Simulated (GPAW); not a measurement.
# Screening of a field by puckered SnTe monolayer, part 2 of 2

How does puckered SnTe monolayer screen a perpendicular field?

GPAW 26.7.0; GPAW, PAW setups; layer in a repeated cell with vacuum, relaxation of atoms and in-plane cell (the session's first sound run).

So far. Step 5 (In a field): The dipole is now -0.0680 e Å, against -4.7e-4 in the run without a field. Step 8 (Field on): The dipole is now 0.0680 e Å, against -4.7e-4 in the run without a field.

### 9. Field on (continued)

Level of this step: GPAW, PAW setups; slab in vacuum (GPAW).

Table of electrostatic potential energy of an electron (without an applied field's), less the Fermi level, planar mean by z:

```csv
z (Å),"electrostatic potential energy of an electron (without an applied field's), less the Fermi level, planar mean (eV)"
0,3.79
1,4.38
2,4.38
3,4.38
4,4.37
5,4.17
6,1.29
7,-18.5
8,-1.89
9,-0.339
10,-19.5
11,-1.24
12,2.94
13,3.19
14,3.20
15,3.20
16,3.21
17,3.53
```

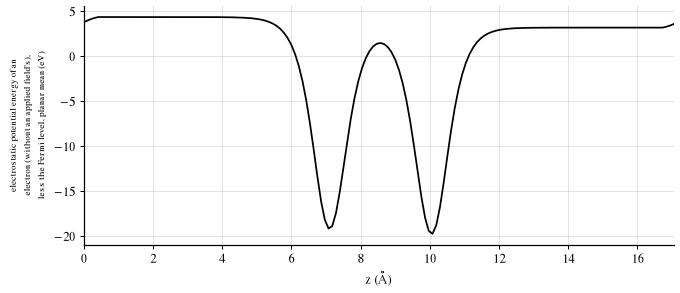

Electrostatic potential energy of an electron (without an applied field's), less the Fermi level, planar mean against z.

The dipole is now 0.136 e Å, against -4.7e-4 in the run without a field.

### 10. Field on

run.py reads:

```python
import json
import numpy as np
from ase import Atoms
from gpaw import GPAW, PW
from gpaw.external import ConstantElectricField

slab = Atoms(
    ['Sn', 'Te', 'Te', 'Sn'],
    positions=[
        [0.10185, 0.00000, 7.23149],
        [2.21097, 2.26252, 7.00000],
        [4.52375, 0.00000, 10.15580],
        [2.41466, 2.26252, 9.92426]],
    cell=[[4.62549, -0.0, 0.0], [0.0, 4.52505, 0.0], [0.0, 0.0, 17.1558]],
    pbc=[True, True, False])

slab.calc = GPAW(mode=PW(400), xc='PBE', kpts={'size': (6, 6, 1), 'gamma': True},
                 occupations={'name': 'fermi-dirac', 'width': 0.05}, nbands='200%',
                 convergence={'density': 1e-05}, maxiter=200,
                 poissonsolver={'dipolelayer': 'xy'},
                 external=ConstantElectricField(0.3, [0, 0, 1]),
                 symmetry={'tolerance': 1e-3}, txt='slab.txt')
result = {}
energy = slab.get_potential_energy()
fermi = slab.calc.get_fermi_level()
v = slab.calc.get_electrostatic_potential().mean((0, 1)) - fermi
n = slab.calc.get_pseudo_density().mean((0, 1))
L = slab.cell[2, 2]
z = np.arange(len(v)) * L / len(v)
low, high = slab.positions[:, 2].min(), slab.positions[:, 2].max()
below, above = np.interp([low - 4.8, high + 4.8], z, v)
slopes = [np.interp(x, z, np.gradient(v, z)) for x in (low - 4.8, high + 4.8)]
eps = np.array([[slab.calc.get_eigenvalues(k, s) for k in range(len(slab.calc.get_ibz_k_points()))]
                for s in range(slab.calc.get_number_of_spins())]) - fermi
top, bottom = eps[eps < 0].max(), eps[eps > 0].min()
dipole = slab.get_dipole_moment()[2]
print(f'energy {energy:.4f} eV, Fermi level {fermi:.4f} eV, dipole {dipole:.5f} e A')
print(f'potential 4.8 A off the faces, from the Fermi level: lower {below:.4f} eV, upper {above:.4f} eV')
print(f'slope of the potential there: lower {slopes[0]:.5f}, upper {slopes[1]:.5f} eV/A')
print(f'nearest levels on the mesh: {top:.4f} and {bottom:.4f} eV')
print('magnetic moment', round(slab.get_magnetic_moment(), 3))
result.update(energy=energy, fermi=fermi, dipole=dipole, below=below, above=above, slopes=slopes, edges=[top, bottom],
              z=z.tolist(), v=v.tolist(), n=n.tolist(), positions=slab.positions.tolist(),
              forces=slab.get_forces(apply_constraint=False).tolist(), moments=slab.get_magnetic_moments().tolist())
json.dump(result, open('result.json', 'w'))
```

Run with:

```console
$ OMP_NUM_THREADS=1 OPENBLAS_NUM_THREADS=1 python run.py
```

Log:

```text
energy -15.1704 eV, Fermi level -0.2287 eV, dipole 0.20407 e A
potential 4.8 A off the faces, from the Fermi level: lower 4.6796 eV, upper 2.9155 eV
slope of the potential there: lower -0.00048, upper 0.00015 eV/A
nearest levels on the mesh: -0.5972 and 0.6575 eV
magnetic moment 0.0
```

Run time: 82 s. Hardware: 1 thread of Arm Neoverse V2, shared host; peak memory 0.31 GiB.

The electrostatic potential energy of an electron (without an applied field's), less the Fermi level, planar mean by z:

```csv
z (Å),"electrostatic potential energy of an electron (without an applied field's), less the Fermi level, planar mean (eV)"
0,3.80
1,4.68
2,4.68
3,4.68
4,4.66
5,4.46
6,1.54
7,-18.3
8,-1.84
9,-0.381
10,-19.6
11,-1.47
12,2.66
13,2.90
14,2.91
15,2.92
16,2.92
17,3.40
```

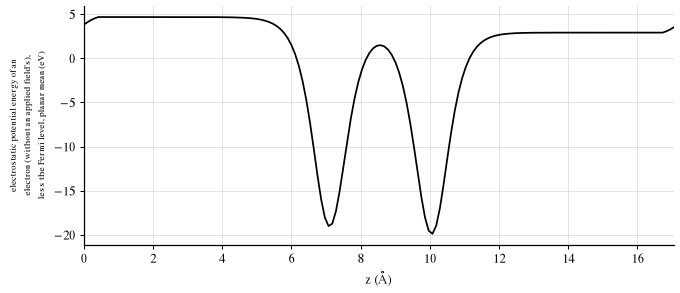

Electrostatic potential energy of an electron (without an applied field's), less the Fermi level, planar mean against z.

The dipole is now 0.204 e Å, against -4.7e-4 in the run without a field.

### 11. The series

The members are put on one axis.

This step: induced dipole against applied field (GPAW 26.7.0).

Table of dipole along the normal by field:

```csv
field (V/Å),dipole along the normal (e·Å)
-0.200,-0.136
-0.100,-0.0680
-0.050,-0.0340
0.000,-4.7e-4
0.050,0.0340
0.100,0.0680
0.200,0.136
0.300,0.204
```

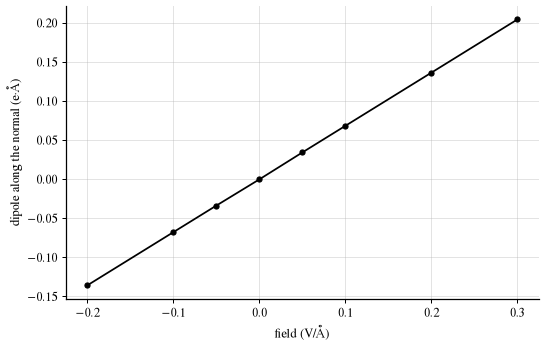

Dipole along the normal against field.

### 12. Results

- work function, both faces (Fermi level placed in the gap by the smearing): 3.79 eV
- ionisation energy from the upper face (highest filled level on the mesh): 4.39 eV
- electron affinity from the upper face (lowest empty Kohn-Sham level on the mesh): 3.13 eV
- dipole along the normal: -4.7e-4 e Å, near the numerical noise
- induced dipole per field: 0.680 e Å per V/Å
- out-of-plane polarisability per area, α/(ε0 A): 5.88 Å

What this shows: The field induces 0.680 e Å per V/Å, a polarisable thickness α/(ε0 A) of 5.88 Å beside 3.16 Å between the outermost nuclei. A perfect conductor would give the distance between its two image planes; a dielectric of thickness t gives t(1 - 1/ε). The levels nearest the Fermi level on the mesh lie 1.26 eV apart, so the slab is gapped there: the smearing puts the Fermi level inside the gap, and from either face the ionisation energy is the work function plus 0.60 eV. Both are Kohn-Sham levels on the mesh, and semilocal gaps are too small, so the affinity tends to come out too large and the ionisation energy too small. The induced dipole is linear in the field over this range. With elements this heavy, spin-orbit coupling can move band edges by tenths of an eV. The small printed dipole stands for a step of 4.1 meV from the lower to the upper face, and the probes find 0.018 meV; values this small are near the numerical noise of both. The layer's cell and atoms come from the relaxation; spin-orbit coupling and temperature are left out.

[Logs are printed without paths, hosts, clocks, repeated set-up lines and the standing remarks that a program may print on its own settings, such as how far it seeks lower states.]

[Hosts, paths, dates, database ids (printed as entryN), source tags and the programs' standing remarks are cut or masked in the printed files.]
